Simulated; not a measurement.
# Single-point calculation of Sn$_{3}$PbS$_{4}$

- system: Sn$_{3}$PbS$_{4}$ (8 atoms in the cell)
- method: DFT PBE, spin-orbit coupling, plane waves, PAW

The structure was made by a generator, so it may or may not be a known phase.

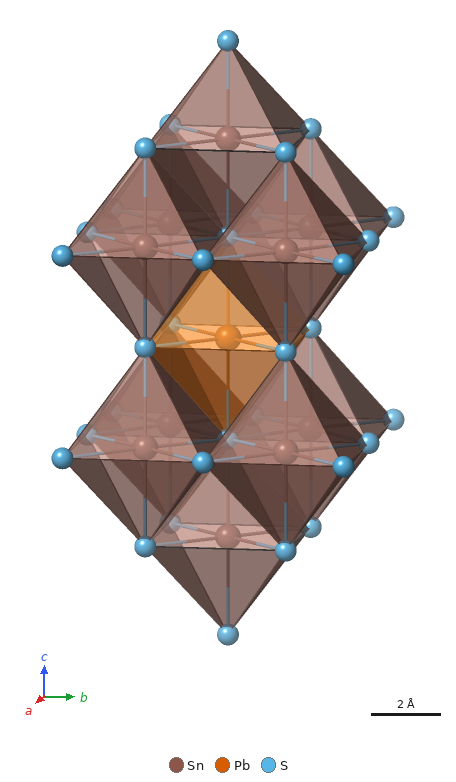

*The structure as given in the input (polyhedral view of the cell of the calculation, seen slightly off an axis; polyhedra are completed across the faces of the cell). An atom can appear more than once, as a periodic image.*

## The input
```yaml
crystal:
  lattice:
    - [4.1669309, 0.0, 0.0]
    - [0.0, 4.1669309, 0.0]
    - [0.0, 0.0, 11.7844536]
  atoms:
    - { symbol: Sn, position: [0.0, 0.0, 0.75201] }
    - { symbol: Sn, position: [0.5, 0.5, 0.0] }
    - { symbol: Sn, position: [0.0, 0.0, 0.24799] }
    - { symbol: Pb, position: [0.5, 0.5, 0.5] }
    - { symbol: S, position: [0.0, 0.0, 0.0] }
    - { symbol: S, position: [0.5, 0.5, 0.245653] }
    - { symbol: S, position: [0.0, 0.0, 0.5] }
    - { symbol: S, position: [0.5, 0.5, 0.754347] }
basis:
  ecutwfc: 420
kpoints:
  mp_grid: { grid: [8, 8, 4] }
  band_path: { path: [VBM, CBM], npoints: 2 }
hamiltonian:
  xc: pbe
scf:
  occupations: { method: gaussian, width: 0.01 }
output:
  forces: false
  stress: false
  eigenvalues: true
magnetization:
  noncollinear: true
  spin_orbit: true
checkpoint:
  read: start.run
  write: ck
  compress: false
  write_wavefunctions: false
  write_every: 100000
```

Run as:
```bash
dft run input.yaml --threads 4 --pin off --max-ram 8192MiB --backend cpu --events-out ev --progress --plain --runs-dir out
```

## The program's output
```
Warning: checkpoint.read: basis.xc_grid differs: saved 2, current 1 (points along each axis for each point of the dense box; where the key is left out runs that use forces, runs that use the stress, dielectric runs by a finite field, finite-displacement phonons, runs of phonons.displacement_patterns under a GGA or a meta-GGA, phonons by method: dfpt, dielectric runs by the response, runs on support functions, runs on PAW files under a meta-GGA or a hybrid on one, runs at kind: all_electron or under a hybrid on a GGA, runs under a text's formulas of a gradient, and runs on PAW files that evaluate rPW86 or Becke's exchange or LYP's correlation can take a finer level, which can go by the root key accuracy; a number is taken as typed: the saved number, typed, holds this deck to the state's level, where the deck is accepted there); the SCF iterates at this deck's level from the saved density; a trajectory continued from that state goes on on another energy surface; basis.xc_grid: 2, typed and accepted, keeps it on the saved one
Engine: dft, x86_64-unknown-linux-gnu
Pseudopotentials: kind: paw_fr
Pseudopotential: Sn, paw_fr, valence charge 14, recommended cutoff 420 eV (normal), Sn.paw#standard-fr
Pseudopotential: Pb, paw_fr, valence charge 14, recommended cutoff 420 eV (normal), Pb.paw#standard-fr
Pseudopotential: S, paw_fr, valence charge 6, recommended cutoff 420 eV (normal), S.paw#standard-fr
Functional definition: PBE
  parameter kappa = 0.804
  parameter beta = 0.06672455060314922
  exchange = pbe_x(kappa = kappa, mu = beta*pi^2/3)
  correlation = pbe_c(beta = beta)
non-collinear run that drives no moment, with spin-orbit: no starting moment large enough to seed its density (crystal.atoms[].spin), no starting occupations that ask for one, no magnetisation constraint and no magnetic field, so the semilocal B_xc is pinned to zero
Crystal: 8 atoms, lattice volume = 204.617 Å³
Basis set: ecut = 420 eV, 3943 PW (Γ)
Bands: 96, of which v1, the nominal top of the filled ones, is band 80 counted from 1 (79 counted from 0)
Symmetry: 16 space group operations + 16 with time reversal
Magnetic group: BNS 123.340 (UNI 1000), of the structure as read, at distance tolerance 5.9e-5 Å
k-points: 45 of 256
Projection manifold: j_resolved (fully-relativistic pseudo-atomic orbitals)
Non-local potential: Sn, projectors of the file, l = 0: 2, l = 1: 4, l = 2: 4, l = 3: 4
Non-local potential: Pb, projectors of the file, l = 0: 2, l = 1: 4, l = 2: 4, l = 3: 4
Non-local potential: S, projectors of the file, l = 0: 2, l = 1: 4, l = 2: 4
PAW form: soft (Blöchl's): semilocal exchange-correlation on the pseudo side does not see the compensation charge
PAW one-centre angular grid: Sn, 590 points (default); XC on 64 Gauss nodes
PAW one-centre angular grid: Pb, 590 points (default); XC on 96 Gauss nodes
PAW one-centre angular grid: S, 110 points (default); XC on 64 Gauss nodes
Initial density: read from a saved state, or passed on in memory by an earlier SCF of this step, an earlier step, the calling program or the single point that the run made first
Initial wavefunctions: pseudopotential atomic-orbital guess
Functional: x = pbe(κ = 0.804, μ = 0.2195149727645171), c = pbe(β = 0.06672455060314922)
iter 1 solved again at ethr=9.39e-8 eV; its pass at ethr=3.10e-3 eV (dr2=7.52e-5 eV) is discarded
SCF iter   1: F=—  HF=-33635.721446 eV  |F-HF|=—  |Δ(HF+E_count)|=         —  Δρ=6.18e-6  dr2=1.02e-7  dr2_m=0.00e0 (ungated)  ethr=9.39e-8  |M|=0.00e0 ∫|m|=0.00e0 μB  |m|>n=0.0e0 m-floor=0.0e0 τ_xc=0.0e0  β_m=0.30  ⟨swp⟩=4.8  Hψ=17482  notcnv=0  defer=2
preconditioner: auto → Resta (q_TF=auto, 2.333 Å⁻¹)  ε∞=3.2  [insulator: Δε(μ)=0.156 eV  Ē_g=15.517 eV  σ=0.010 eV  W_gap=1.00  n_scr=48 (ndim 8)  ℏωp=23.2 eV  f_vac=0.000  D(μ)=0.00/eV (n_scr^D=0)  ε∞_Penn≈3.2]
spin=Noncollinear: Resta preconditioning applied to the charge; magnetization (m_x, m_y, m_z) channels mix plain (no charge-response kernel on spin).
SCF iter   2: F=-33635.721446 eV  HF=-33635.721446 eV  |F-HF|=3.15e-8  |Δ(HF+E_count)|=   6.55e-8  Δρ=3.96e-6  dr2=2.87e-8  dr2_m=0.00e0 (ungated)  ethr=1.25e-10  |M|=0.00e0 ∫|m|=0.00e0 μB  |m|>n=0.0e0 m-floor=0.0e0 τ_xc=0.0e0  ⟨swp⟩=3.2  Hψ=7947  notcnv=0
SCF 1 converged in 2 iterations: F = -33635.721446 eV  dr2 = 2.87e-8
  greatest PAW one-centre occupation: 0.992 electrons in one spin orbital (limit 2), on the Sn atom at site 1 (counted from 0), in its partial waves of l = 2
NSCF: frozen V_eff on 40 k-points
NSCF: frozen V_eff on 40 k-points
NSCF: frozen V_eff on 40 k-points
NSCF: frozen V_eff on 39 k-points
NSCF: frozen V_eff on 11 k-points
NSCF: frozen V_eff on 18 k-points
NSCF: frozen V_eff on 14 k-points
NSCF: frozen V_eff on 6 k-points
NSCF: frozen V_eff on 20 k-points
NSCF: frozen V_eff on 26 k-points
NSCF: frozen V_eff on 18 k-points
NSCF: frozen V_eff on 6 k-points
NSCF: frozen V_eff on 11 k-points
NSCF: frozen V_eff on 6 k-points
NSCF: frozen V_eff on 18 k-points
NSCF: frozen V_eff on 4 k-points
NSCF: frozen V_eff on 3 k-points
NSCF: frozen V_eff on 11 k-points
NSCF: frozen V_eff on 3 k-points
NSCF: frozen V_eff on 11 k-points
NSCF: frozen V_eff on 3 k-points
NSCF: frozen V_eff on 3 k-points
SCF converged after 2 iterations
Magnetization: |M| = 0.0000 μB,  M = (+0.0000, +0.0000, +0.0000) μB
Absolute magnetization: 0.0000 μB (∫|m|)
  site 0: m = (+0.0000, +0.0000, +0.0000) μB, |m| = 0.0000 μB  (R = 1.21 Å)
  site 1: m = (+0.0000, +0.0000, +0.0000) μB, |m| = 0.0000 μB  (R = 1.19 Å)
  site 2: m = (+0.0000, +0.0000, +0.0000) μB, |m| = 0.0000 μB  (R = 1.21 Å)
  site 3: m = (+0.0000, +0.0000, +0.0000) μB, |m| = 0.0000 μB  (R = 1.22 Å)
  site 4: m = (+0.0000, +0.0000, +0.0000) μB, |m| = 0.0000 μB  (R = 1.21 Å)
  site 5: m = (+0.0000, +0.0000, +0.0000) μB, |m| = 0.0000 μB  (R = 1.19 Å)
  site 6: m = (+0.0000, +0.0000, +0.0000) μB, |m| = 0.0000 μB  (R = 1.22 Å)
  site 7: m = (+0.0000, +0.0000, +0.0000) μB, |m| = 0.0000 μB  (R = 1.19 Å)
Free energy (F): -33635.721446 eV
Harris-Foulkes:  -33635.721446 eV  (|F-HF|=3.15e-8)
Internal energy: -33635.721446 eV  (E = F + TS)
E sigma→0 (E₀):  -33635.721446 eV
Fermi energy:    8.360138 eV
--- Per-component energies (eV) ---
  E_band       = -386.304299
  E_kinetic    = 1264.770582
  E_local      = -4487.760185  (includes V_loc(G=0)·N_el)
  E_nonlocal   = 366.399218
  E_hartree    = 2318.792097
  E_xc         = -1759.500966
  E_vxc        = -771.164381  (∫ρ·V_xc dr)
  E_paw        = -25246.728666  (= ΣΔE_a)
  E_vpaw       = -1396.129577  (= ΣTr[D̂ρ^β])
  E_aug_tail   = 0.000053  (compensation charges beyond the density's cutoff)
  E_ewald      = -6091.693579
  E_smearing   = -0.000000  (= −TS)
  E_closure    = 0.000000  (closes the sum)
  Σ components = -33635.721446   (vs F -33635.721446, Δ=0.00e0)
--- Band table (eV; the first three rows and the last of 45) ---
  k-point 0: bands = ["-14.0451", "-14.0451", "-14.0445", "-14.0445", "-14.0443", "-14.0443", "-14.0442", "-14.0442", "-14.0305", "-14.0305", "-14.0292", "-14.0292", "-13.0120", "-13.0120", "-13.0096", "-13.0096", "-13.0095", "-13.0095", "-13.0091", "-13.0091", "-13.0021", "-13.0021", "-12.9993", "-12.9993", "-12.9958", "-12.9958", "-12.9943", "-12.9943", "-12.9815", "-12.9815", "-10.1315", "-10.1315", "-10.1183", "-10.1183", "-7.6145", "-7.6145", "-7.5631", "-7.5631", "-7.5332", "-7.5332", "-5.5127", "-5.5127", "-4.9238", "-4.9238", "-4.8892", "-4.8892", "-4.1095", "-4.1095", "1.1326", "1.1326", "1.8409", "1.8409", "2.1303", "2.1303", "2.6883", "2.6883", "3.1039", "3.1039", "4.3784", "4.3784", "4.5481", "4.5481", "4.9567", "4.9567", "5.0099", "5.0099", "5.1347", "5.1347", "5.1975", "5.1975", "5.6366", "5.6366", "5.8289", "5.8289", "5.8462", "5.8462", "6.3953", "6.3953", "6.5001", "6.5001", "10.2141", "10.2141", "10.2229", "10.2229", "11.4880", "11.4880", "12.0922", "12.0922", "12.3229", "12.3229", "12.4634", "12.4634", "12.4764", "12.4764", "12.6163", "12.6163"]
  k-point 1: bands = ["-14.0450", "-14.0450", "-14.0445", "-14.0445", "-14.0443", "-14.0443", "-14.0443", "-14.0443", "-14.0305", "-14.0305", "-14.0292", "-14.0292", "-13.0117", "-13.0117", "-13.0096", "-13.0096", "-13.0095", "-13.0095", "-13.0095", "-13.0095", "-13.0021", "-13.0021", "-12.9993", "-12.9993", "-12.9958", "-12.9958", "-12.9942", "-12.9942", "-12.9815", "-12.9815", "-10.1315", "-10.1315", "-10.1183", "-10.1183", "-7.6145", "-7.6145", "-7.5631", "-7.5631", "-7.5332", "-7.5332", "-5.4717", "-5.4717", "-5.1574", "-5.1574", "-4.6283", "-4.6283", "-4.1787", "-4.1787", "1.1047", "1.1047", "1.8030", "1.8030", "2.0606", "2.0606", "2.8683", "2.8683", "3.2467", "3.2467", "4.4222", "4.4222", "4.5866", "4.5866", "4.7307", "4.7307", "4.9327", "4.9327", "5.2319", "5.2319", "5.3281", "5.3281", "5.4163", "5.4163", "5.6295", "5.6295", "5.7911", "5.7911", "6.0996", "6.0996", "7.0757", "7.0757", "9.8903", "9.8903", "11.1529", "11.1529", "11.5327", "11.5327", "11.7668", "11.7668", "12.0675", "12.0675", "12.3593", "12.3593", "12.6509", "12.6509", "12.7611", "12.7611"]
  k-point 2: bands = ["-14.0448", "-14.0448", "-14.0446", "-14.0446", "-14.0445", "-14.0445", "-14.0443", "-14.0443", "-14.0305", "-14.0305", "-14.0292", "-14.0292", "-13.0112", "-13.0112", "-13.0100", "-13.0100", "-13.0096", "-13.0096", "-13.0095", "-13.0095", "-13.0021", "-13.0021", "-12.9993", "-12.9993", "-12.9958", "-12.9958", "-12.9942", "-12.9942", "-12.9815", "-12.9815", "-10.1315", "-10.1315", "-10.1183", "-10.1183", "-7.6144", "-7.6144", "-7.5631", "-7.5631", "-7.5332", "-7.5332", "-5.3525", "-5.3525", "-5.3492", "-5.3492", "-4.3787", "-4.3787", "-4.3567", "-4.3567", "1.0822", "1.0822", "1.6823", "1.6823", "2.2503", "2.2503", "2.6303", "2.6303", "4.0200", "4.0200", "4.2870", "4.2870", "4.5326", "4.5326", "4.6188", "4.6188", "4.6569", "4.6569", "4.7954", "4.7954", "5.4401", "5.4401", "5.5158", "5.5158", "5.6315", "5.6315", "5.6430", "5.6430", "6.6490", "6.6490", "6.7801", "6.7801", "10.6331", "10.6331", "10.7653", "10.7653", "11.6038", "11.6038", "11.8922", "11.8922", "11.9828", "11.9828", "12.3429", "12.3429", "12.3958", "12.3958", "12.5703", "12.5703"]
  k-point 44: bands = ["-14.0446", "-14.0446", "-14.0445", "-14.0445", "-14.0420", "-14.0420", "-14.0417", "-14.0417", "-14.0308", "-14.0308", "-14.0262", "-14.0262", "-13.0148", "-13.0148", "-13.0144", "-13.0144", "-13.0072", "-13.0072", "-13.0023", "-13.0023", "-13.0018", "-13.0018", "-12.9982", "-12.9982", "-12.9981", "-12.9981", "-12.9833", "-12.9833", "-12.9811", "-12.9811", "-10.1319", "-10.1319", "-10.1196", "-10.1196", "-7.6526", "-7.6526", "-7.5634", "-7.5634", "-7.5259", "-7.5259", "-4.1937", "-4.1937", "-4.1539", "-4.1539", "-4.1384", "-4.1384", "-3.8763", "-3.8763", "0.5569", "0.5569", "1.7359", "1.7359", "1.7548", "1.7548", "1.8200", "1.8200", "2.8525", "2.8525", "2.8554", "2.8554", "2.8710", "2.8710", "2.9971", "2.9971", "4.0408", "4.0408", "4.1589", "4.1589", "4.1605", "4.1605", "4.1807", "4.1807", "5.4297", "5.4297", "5.6481", "5.6481", "5.7135", "5.7135", "5.8458", "5.8458", "11.4567", "11.4567", "11.6397", "11.6397", "11.7075", "11.7075", "11.8109", "11.8109", "11.9097", "11.9097", "11.9566", "11.9566", "11.9690", "11.9690", "12.0136", "12.0136"]
```

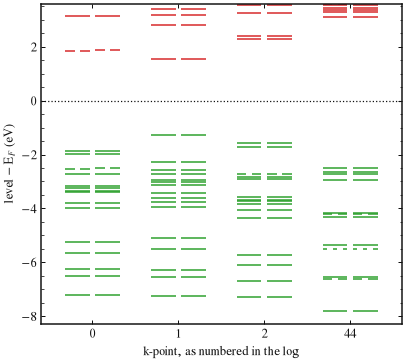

*Kohn–Sham levels near the Fermi level (dotted) at the few k-points that the log prints; levels within 0.02 eV of each other stand side by side.*

Among these points the highest filled and lowest empty levels are 2.81 eV apart; the gap on the full mesh, 0.16 eV, has an edge at a point that isn't printed.

## Key numbers

```json
{"quantity": "outcome", "value": "converged"}
{"quantity": "space group (tolerance 0.01 Å)", "value": "P4/mmm (123)"}
{"quantity": "electrons treated", "value": "80"}
{"quantity": "free energy", "value": "−33635.7214 eV"}
{"quantity": "Fermi energy", "value": "8.360 eV"}
{"quantity": "gap on the k-point mesh", "value": "0.16 eV"}
{"quantity": "gap on the band path", "value": "0.01 eV"}
{"quantity": "net moment of the cell", "value": "0.00 μB"}
{"quantity": "integrated absolute moment", "value": "0.00 μB"}
{"quantity": "hardware", "value": "4 threads of Intel Xeon (Sapphire Rapids), 32 GiB of memory available, shared host"}
{"quantity": "wall time", "value": "3.9 min (CPU time 16 min)"}
{"quantity": "peak memory", "value": "2.1 GiB"}
```
